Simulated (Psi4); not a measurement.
# CH$_{6}$Sn: single-point calculation

System: CH$_{6}$Sn.
Method: wB97X-D/def2-SVP, RKS, core potentials def2 (Psi4 1.11).

The geometry comes from this level: PBE0-D4/def2-TZVP.

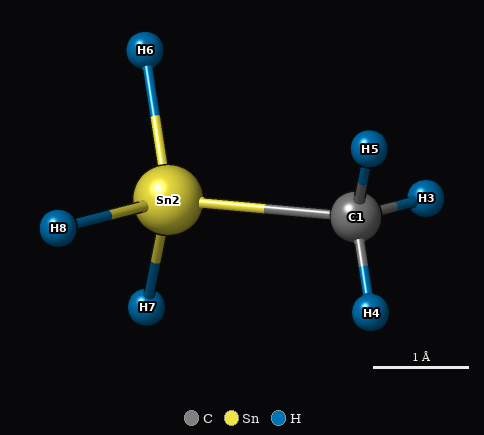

Fig. 1: The structure as given in the input (ball-and-stick view, seen at a tilt; atoms are numbered from 1 in the order of the input). Sticks mark near contacts.

Summary:

- outcome: converged
- total energy: −255.965737 hartree
- dispersion energy: −0.002178 hartree
- basis functions: 70
- HOMO: −10.35 eV
- LUMO: 2.53 eV
- dipole moment: 0.57 D
- hardware: 1 thread of Intel Xeon @ 2.50GHz (Skylake/Cascade Lake), 16 GiB of memory available, shared host
- wall time: 3.9 s
- peak memory: 0.27 GiB

Remarks:

These settings are looser than, or depart from, a standard set-up, so the numbers are not reference values for this system.

Input file (run.py):
```python
import psi4

psi4.set_memory(1600000000)
psi4.set_num_threads(1)
psi4.set_output_file('run.log', False)

molecule = psi4.geometry("""
C      1.094500     0.367400    -0.110600
Sn    -0.919400    -0.329100     0.082100
H      1.300500     0.627700    -1.148800
H      1.789300    -0.411200     0.204000
H      1.244600     1.249200     0.512300
H     -2.012000     0.886800    -0.417500
H     -1.156700    -1.716400    -0.887800
H     -1.248700    -0.731500     1.710400
symmetry c1
""")

psi4.set_options({
    'basis': 'def2-SVP',
    'reference': 'rks',
    'puream': True,
    'scf_type': 'pk',
    'dft_radial_points': 15,
    'dft_spherical_points': 26,
})

E, wfn = psi4.energy('wb97x-d', return_wfn=True)
print('E =', round(E, 9))
for k, v in sorted(psi4.core.scalar_variables().items()):
    print(f'{k:45s} {v:18.10f}')
```

Run as:
```bash
python run.py
```

What the program printed:
```
h
    h
    h

    -----------------------------------------------------------------------

    Memory:     1.5 GiB
    Threads:    1
                ecpint, einsums, f̶o̶r̶t̶e̶, gauxc, gcp, g̶d̶m̶a̶, geometric, g̶p̶u̶_̶d̶f̶c̶c̶,
                i̶n̶t̶e̶g̶r̶a̶t̶o̶r̶x̶x̶, i̶p̶i̶, libefp, m̶d̶i̶, m̶p̶2̶d̶, m̶r̶c̶c̶, ooo,
                o̶p̶e̶n̶f̶e̶r̶m̶i̶o̶n̶p̶s̶i̶4̶, pcmsolver, p̶s̶i̶4̶f̶o̶c̶k̶c̶i̶, p̶s̶i̶x̶a̶s̶,
                p̶y̶e̶i̶n̶s̶u̶m̶s̶, r̶e̶s̶p̶, s̶i̶m̶i̶n̶t̶, s̶n̶s̶m̶p̶2̶,
                v̶2̶r̶d̶m̶_̶c̶a̶s̶s̶c̶f̶

   => Loading Basis Set <=

    Name: DEF2-SVP
    Role: ORBITAL
    Keyword: BASIS

    !!!  WARNING: ECP capability is in beta. Please check occupations closely.  !!!

   => WB97X-D: Empirical Dispersion <=

    Chai and Head-Gordon Dispersion Correction

        s6 =       1.000000

         ---------------------------------------------------------
                                   SCF
                              RKS Reference
                        1 Threads,   1525 MiB Core
         ---------------------------------------------------------

  ==> Geometry <==

    Molecular point group: c1
    Full point group: C1

    Geometry (in Angstrom), charge = 0, multiplicity = 1:

       Center              X                  Y                   Z               Mass
    ------------   -----------------  -----------------  -----------------  -----------------
         C            1.799018529992     0.622183451728    -0.172138300423    12.000000000000
         SN          -0.214881470008    -0.074316548272     0.020561699577   119.902201630000
         H            2.005018529992     0.882483451728    -1.210338300423     1.007825032230
         H            2.493818529992    -0.156416548272     0.142461699577     1.007825032230
         H            1.949118529992     1.503983451728     0.450761699577     1.007825032230
         H           -1.307481470008     1.141583451728    -0.479038300423     1.007825032230
         H           -0.452181470008    -1.461616548272    -0.949338300423     1.007825032230
         H           -0.544181470008    -0.476716548272     1.648861699577     1.007825032230

  Running in c1 symmetry.

  Rotational constants: A =      1.53769  B =      0.22983  C =      0.22983 [cm^-1]
  Rotational constants: A =  46098.65174  B =   6890.18578  C =   6890.16925 [MHz]
  Nuclear repulsion =   80.491966809413057

  Charge       = 0
  Multiplicity = 1
  Electrons    = 34
  Nalpha       = 17
  Nbeta        = 17

  ==> Algorithm <==

  SCF Algorithm Type is PK.
  DIIS enabled.
  MOM disabled.
  Fractional occupation disabled.
  Guess Type is SAD.
  Energy threshold   = 1.00e-06
  Density threshold  = 1.00e-06
  Integral threshold = 1.00e-12

  ==> Primary Basis <==

  Basis Set: DEF2-SVP
    Blend: DEF2-SVP
    Number of shells: 34
    Number of basis functions: 70
    Number of Cartesian functions: 73
    Spherical Harmonics?: true
    Max angular momentum: 2

  Core potential: DEF2-SVP
    Number of shells: 4
    Number of ECP primitives: 18
    Number of ECP core electrons: 28
    Max angular momentum: 3

  ==> DFT Potential <==

   => LibXC <=

    Version 7.1.2

   => Composite Functional: WB97X-D <=

    wB97X-D Hyb-GGA Exchange-Correlation Functional

    Deriv               =              1
    GGA                 =           TRUE
    Meta                =          FALSE

    Exchange Hybrid     =           TRUE
    MP2 Hybrid          =          FALSE

   => Exchange-Correlation Functionals <=

    1.0000   wB97X-D range-separated functional

   => Exact (HF) Exchange <=

    0.7780            HF,LR [omega = 0.2000]
    0.2220               HF

   => LibXC Density Thresholds  <==

    XC_HYB_GGA_XC_WB97X_D:  1.00E-14

   => Molecular Quadrature <=

    Radial Scheme          =       TREUTLER
    Pruning Scheme         =           NONE
    Nuclear Scheme         =       TREUTLER

    Blocking Scheme        =         OCTREE
    BS radius alpha        =              1
    Pruning alpha          =              1
    Radial Points          =             15
    Spherical Points       =             26
    Total Points           =           3060
    Total Blocks           =             45
    Max Points             =            149
    Max Functions          =             70
    Weights Tolerance      =       1.00E-15

  ==> Integral Setup <==

  Using in-core PK algorithm.
   Calculation information:
      Number of atoms:                   8
      Number of AO shells:              34
      Number of primitives:             65
      Number of atomic orbitals:        73
      Number of basis functions:        70

      Integral cutoff                 1.00e-12
      Number of threads:                 1

  Performing in-core PK
  Using 9266565 doubles for integral storage.
  We computed 175978 shell quartets total.
  Whereas there are 177310 unique shell quartets.

  Computing range-separated integrals for PK
  We computed 175978 wK shell quartets total.
  Whereas there are 177310 wK unique shell quartets.

  ==> DiskJK: Disk-Based J/K Matrices <==

    J tasked:                  Yes
    K tasked:                  Yes
    wK tasked:                 Yes
    Omega:               2.000E-01
    Memory [MiB]:             1138
    Schwarz Cutoff:          1E-12

  Cached 100.0% of DFT collocation blocks in 0.006 [GiB].

  Minimum eigenvalue in the overlap matrix is 1.2952495803E-02.
  Reciprocal condition number of the overlap matrix is 2.4857163418E-03.
    Using symmetric orthogonalization.

  ==> Pre-Iterations <==

  SCF Guess: Superposition of Atomic Densities via on-the-fly atomic UHF (no occupation information).

   -------------------------
    Irrep   Nso     Nmo
   -------------------------
     A         70      70
   -------------------------
    Total      70      70
   -------------------------

  ==> Iterations <==

                        Total Energy        Delta E     RMS |[F,P]|

   @RKS iter SAD:  -254.11806483684899   -2.54118e+02   0.00000e+00
   @RKS iter   1:  -255.81057786044224   -1.69251e+00   7.66745e-03 ADIIS/DIIS
   @RKS iter   2:  -255.86226788482054   -5.16900e-02   6.13908e-03 ADIIS/DIIS
   @RKS iter   3:  -255.96513338076596   -1.02865e-01   4.25628e-04 ADIIS/DIIS
   @RKS iter   4:  -255.96567598197751   -5.42601e-04   1.38599e-04 ADIIS/DIIS
   @RKS iter   5:  -255.96573244586327   -5.64639e-05   2.92987e-05 DIIS
   @RKS iter   6:  -255.96573650933558   -4.06347e-06   4.32531e-06 DIIS
   @RKS iter   7:  -255.96573663765849   -1.28323e-07   8.21780e-07 DIIS
  Energy and wave function converged.

  ==> Post-Iterations <==

   Electrons on quadrature grid:
      Ntotal   =   33.9407823522 ; deviation = -5.922e-02

    Orbital Energies [Eh]
    ---------------------

    Doubly Occupied:

       1A    -10.278924     2A     -5.209925     3A     -3.528786
       4A     -3.528748     5A     -3.528444     6A     -1.100189
       7A     -1.099472     8A     -1.099071     9A     -1.094066
      10A     -1.093961    11A     -0.775383    12A     -0.594094
      13A     -0.486427    14A     -0.484865    15A     -0.393087
      16A     -0.391160    17A     -0.380526

    Virtual:

      18A      0.093080    19A      0.115253    20A      0.118928
      21A      0.120701    22A      0.176634    23A      0.212439
      24A      0.213114    25A      0.298762    26A      0.305283
      27A      0.306198    28A      0.355205    29A      0.392395
      30A      0.393380    31A      0.529099    32A      0.530343
      33A      0.534044    34A      0.635664    35A      0.642351
      36A      0.667474    37A      0.757484    38A      0.758486
      39A      0.760292    40A      0.809630    41A      0.868269
      42A      0.874757    43A      0.973906    44A      1.299118
      45A      1.301041    46A      1.467374    47A      1.561623
      48A      1.575968    49A      1.617104    50A      1.637547
      51A      1.719690    52A      1.731853    53A      1.810398
      54A      1.853491    55A      1.870011    56A      1.909049
      57A      2.016297    58A      2.025275    59A      2.070827
      60A      2.071781    61A      2.268001    62A      2.529608
      63A      2.538235    64A      2.771935    65A      3.011121
      66A      3.015265    67A     15.273671    68A     15.274212
      69A     15.644220    70A     53.108173

    Final Occupation by Irrep:
              A
    DOCC [    17 ]
    NA   [    17 ]
    NB   [    17 ]

  @RKS Final Energy:  -255.96573663765849

   => Energetics <=

    Nuclear Repulsion Energy =             80.4919668094130571
    One-Electron Energy =                -591.2260185767693201
    Two-Electron Energy =                 272.2019991414844640
    DFT Exchange-Correlation Energy =     -17.4315059602132614
    Empirical Dispersion Energy =          -0.0021780515734083
    VV10 Nonlocal Energy =                  0.0000000000000000
    Total Energy =                       -255.9657366376584662

Computation Completed

Properties will be evaluated at   0.000000,   0.000000,   0.000000 [a0]

Properties computed using the SCF density matrix

 Multipole Moments:

 ------------------------------------------------------------------------------------
     Multipole            Electronic (a.u.)      Nuclear  (a.u.)        Total (a.u.)
 ------------------------------------------------------------------------------------

 L = 1.  Multiply by 2.5417464519 to convert [e a0] to [Debye]
 Dipole X            :        -19.0837974           19.2956723            0.2118748
 Dipole Y            :         -6.5997129            6.6734494            0.0737365
 Dipole Z            :          1.8253407           -1.8464556           -0.0211149
 Magnitude           :                                                    0.2253306

 ------------------------------------------------------------------------------------

	total time  =          3 seconds =       0.05 minutes
```

Standard output:
```
E = -255.965736638
CURRENT ENERGY                                   -255.9657366377
CURRENT REFERENCE ENERGY                         -255.9657366377
DD SOLVATION ENERGY                                 0.0000000000
DFT FUNCTIONAL TOTAL ENERGY                      -255.9635585861
DFT TOTAL ENERGY                                 -255.9657366377
DFT VV10 ENERGY                                     0.0000000000
DFT XC ENERGY                                     -17.4315059602
DISPERSION CORRECTION ENERGY                       -0.0021780516
GRID ELECTRONS ALPHA                               16.9703911761
GRID ELECTRONS BETA                                16.9703911761
GRID ELECTRONS TOTAL                               33.9407823522
NUCLEAR REPULSION ENERGY                           80.4919668094
ONE-ELECTRON ENERGY                              -591.2260185768
PCM POLARIZATION ENERGY                             0.0000000000
PE ENERGY                                           0.0000000000
SCF ITERATION ENERGY                             -255.9657366377
SCF ITERATIONS                                      7.0000000000
SCF TOTAL ENERGY                                 -255.9657366377
TWO-ELECTRON ENERGY                               272.2019991415
WB97X-D DISPERSION CORRECTION ENERGY               -0.0021780516
XC GRID RADIAL POINTS                              15.0000000000
XC GRID SPHERICAL POINTS                           26.0000000000
XC GRID TOTAL POINTS                             3060.0000000000
```

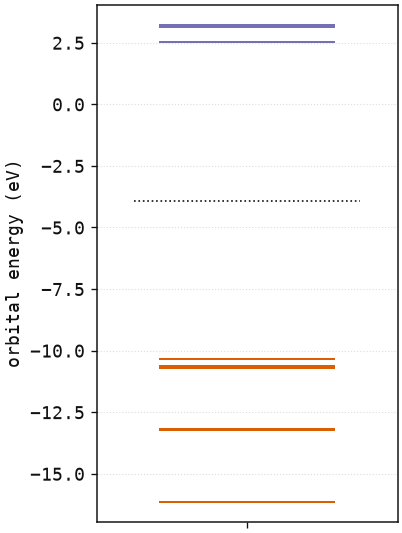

Fig. 2: Orbital energies near the frontier; the dotted line parts filled from empty levels, and levels within 0.02 eV of each other stand side by side. Highest filled −10.35 eV, lowest empty 2.53 eV, 12.88 eV apart.
